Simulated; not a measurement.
# Calculations on CH6BCl

## 1. Relaxation

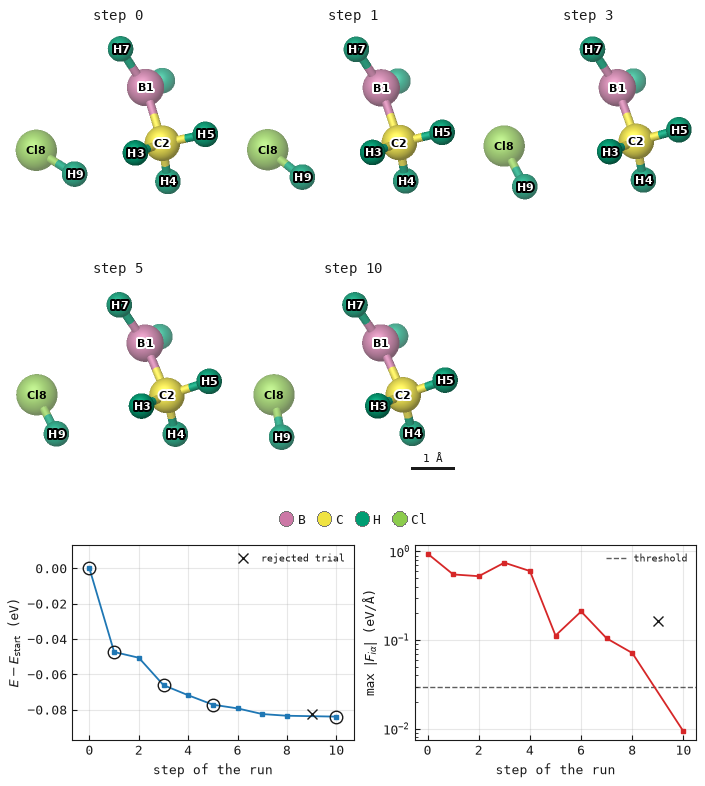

Frames of a relaxation of CH6BCl, marked on the history of the run. A ball-and-stick model, seen from a free direction.

The run was meant to prepare an end point of a later path (reaction) calculation, from a guessed geometry; whether the relaxed structure still is that end point isn't judged here.

All numbers below come from RKS B3LYP/def2-SVP.

Input file:
```yaml
crystal:
  periodic: [false, false, false]
  atoms:
    - { symbol: B, position_ang: [0.01735, 0.150944, 0.234371] }
    - { symbol: C, position_ang: [0.026524, 0.232324, 1.819896] }
    - { symbol: H, position_ang: [-0.928147, -0.017117, 2.30908] }
    - { symbol: H, position_ang: [0.860409, -0.305966, 2.298619] }
    - { symbol: H, position_ang: [0.208391, 1.303397, 2.050342] }
    - { symbol: H, position_ang: [1.057041, 0.076381, -0.374884] }
    - { symbol: H, position_ang: [-1.006376, 0.290392, -0.389384] }
    - { symbol: Cl, position_ang: [-0.360276, -2.866057, 0.577843] }
    - { symbol: H, position_ang: [-0.308915, -2.051098, 1.633716] }
basis:
  gaussian: { orbitals: def2-SVP }
hamiltonian:
  xc: b3lyp
relax:
  f_tol: 0.03
  max_steps: 50
output:
  orbitals: {}
```

Launched with:
```bash
dft run input.yaml --threads 1 --pin off --max-ram 2048MiB --backend cpu --events-out ev --progress --plain --runs-dir out
```

**What happens along the run?**

The atom that moves furthest after the best rigid fit is H9 (0.71 Å). By element the largest moves are H 0.71 Å, Cl 0.24 Å, C 0.15 Å, B 0.06 Å. Near-neighbour distances that change, for instance: Cl8–H9 1.335 → 1.291 Å, B1–C2 1.588 → 1.565 Å. After 9 accepted moves (10 points after the start) the energy has fallen by 0.084 eV. The largest force component goes from 0.95 to 0.0093 eV/Å. The line search rejected the trial step at point 9 of the run, counted from 0. From step 0 to 1: H9 moves most (0.19 Å), energy −0.047 eV. From step 1 to 3: H9 moves most (0.37 Å), energy −0.019 eV. From step 3 to 5: H9 moves most (0.14 Å), energy −0.011 eV. From step 5 to 10: H9 moves most (0.24 Å), energy −0.007 eV.

Limits of the set-up: the start holds two separate molecules, 2.2 Å apart at their closest, whose relative position is a soft coordinate and is computed without a dispersion correction.

## 2. Relaxation

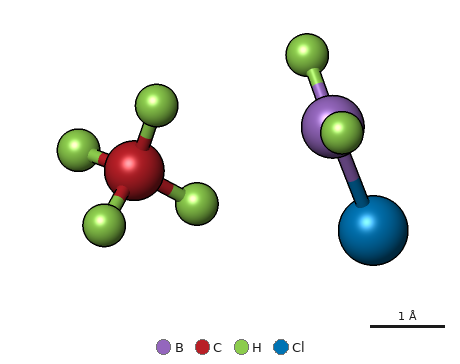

CH6BCl, before the relaxation. Style: ball-and-stick. Shown at a tilt.

The run was meant to prepare an end point of a later path (reaction) calculation, from a guessed geometry; whether the relaxed structure still is that end point isn't judged here.

These are results of RKS B3LYP/def2-SVP, not measurements.

Input
```yaml
crystal:
  periodic: [false, false, false]
  atoms:
    - { symbol: B, position_ang: [-0.057785, -0.483426, -0.400635] }
    - { symbol: C, position_ang: [-0.025391, -0.101276, 2.380749] }
    - { symbol: H, position_ang: [-0.951888, -0.001361, 2.96433] }
    - { symbol: H, position_ang: [0.8187, -0.308848, 3.056191] }
    - { symbol: H, position_ang: [0.166309, 0.832518, 1.833244] }
    - { symbol: H, position_ang: [1.055726, -0.041188, -0.420593] }
    - { symbol: H, position_ang: [-1.062224, 0.170207, -0.4272] }
    - { symbol: Cl, position_ang: [-0.240745, -2.292509, -0.516623] }
    - { symbol: H, position_ang: [-0.136702, -0.960917, 1.690138] }
basis:
  gaussian: { orbitals: def2-SVP }
hamiltonian:
  xc: b3lyp
relax:
  f_tol: 0.03
  max_steps: 50
```

Run as
```bash
dft run input.yaml --threads 1 --pin off --max-ram 2048MiB --backend cpu --events-out ev --progress --plain --runs-dir out
```

Q: Where does the relaxation end?

A: The energy falls by 17.1 kJ/mol in 10 accepted moves (11 points after the start). Largest force component: 1.2 eV/Å at the start, 0.0024 eV/Å at the end. The line search rejected the trial step at point 10 of the run, counted from 0. The forces were under the threshold at step 7 (counted from 0), but the run went on from there. The largest moves after the best rigid fit, 0.58 Å, are those of H6 and H9. Largest moves by element: H 0.58 Å, B 0.55 Å, C 0.41 Å, Cl 0.35 Å. Some distances before and after: B1–Cl8 1.822 → 1.748 Å, C2–H9 1.108 → 1.099 Å.

Final geometry:

```xyz
9

B    -0.0605   -0.5261   -0.9528
C    -0.0258   -0.0951    2.7894
H    -0.9455    0.1153    3.3535
H     0.8254   -0.1562    3.4823
H     0.1514    0.7147    2.0664
H     1.0506   -0.0738   -0.9952
H    -1.0533    0.1483   -0.9713
Cl   -0.2430   -2.2629   -0.8701
H    -0.1334   -1.0510    2.2575
```

The end point in the same view:

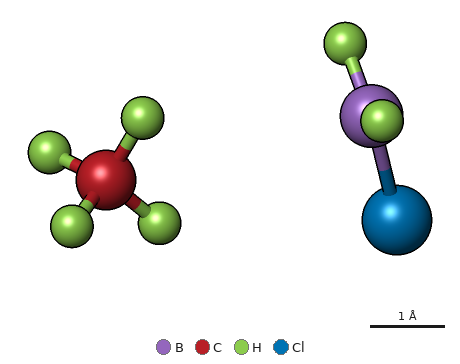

## 3. Path

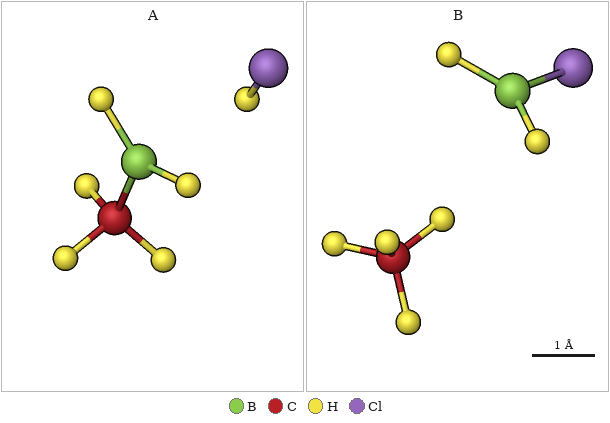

The two relaxed end points of a path for CH₆BCl, made up at the start of CH5B and HCl. The picture is a ball-and-stick view, seen from a free direction.

Level of theory: RKS B3LYP/def2-SVP.

Settings: 7 movable images; climbing image; force threshold 0.03 eV/Å; iteration limit 60.

Start:
```xyz
9

B     0.0218    0.1381    0.2928
C     0.0610    0.3760    1.8394
H    -0.8748    0.1464    2.3735
H     0.9169   -0.0822    2.3594
H     0.2018    1.4751    1.9338
H     1.0476    0.0177   -0.3347
H    -1.0131    0.2537   -0.3209
Cl   -0.2919   -2.7777    0.3719
H    -0.5033   -2.7340    1.6444
```

End:
```xyz
9

B    -0.0828   -0.6645   -0.9365
C    -0.0076    0.0150    2.7681
H    -0.9207    0.2657    3.3263
H     0.8506   -0.0028    3.4547
H     0.1642    0.7741    1.9910
H     1.0290   -0.2199   -1.0204
H    -1.0739    0.0107   -0.9896
Cl   -0.2693   -2.3913   -0.7363
H    -0.1235   -0.9739    2.3022
```

Question: What barrier does the band find between them, and by what path?

Answer: Forward barrier 69.0 kJ/mol, backward barrier 166.9 kJ/mol, with image 3 at the top; the reaction energy is −97.9 kJ/mol. Breaking: B1–C2 (1.57 → 1.71 at the top → 3.77 Å), Cl8–H9 (1.29 → 1.54 at the top → 3.36 Å). Forming: B1–Cl8 (2.93 → 2.16 at the top → 1.75 Å), C2–H9 (3.17 → 1.45 at the top → 1.10 Å). The band converged in 16 iterations. The largest component of the band force went from 8.9 to 0.03 eV/Å. The climbing image converged on the top of the path. Its vibrational analysis gives one imaginary mode (940i cm⁻¹), as a transition state must have.

Energies of the converged images:

| image | path (Å) | E (kJ/mol) |
| --- | --- | --- |
| 0 | 0.00 | 0.0 |
| 1 | 0.64 | 3.1 |
| 2 | 1.28 | 20.3 |
| 3 | 1.92 | 69.0 |
| 4 | 2.54 | -15.2 |
| 5 | 3.15 | -71.7 |
| 6 | 3.77 | -91.7 |
| 7 | 4.39 | -97.0 |
| 8 | 5.01 | -97.9 |

The geometry at the top of the path:

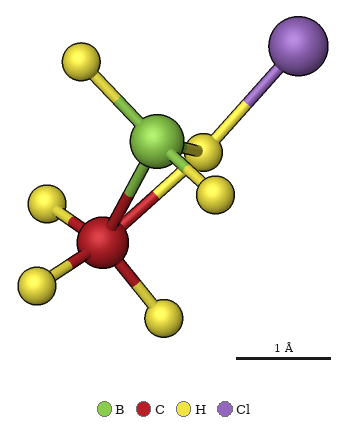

Limits of the set-up: the start holds two separate molecules, 2.9 Å apart at their closest, whose relative position is a soft coordinate and is computed without a dispersion correction.

The run took 4.2 min on 1 thread of Arm Neoverse V2, on a shared host, peak memory 0.17 GiB.
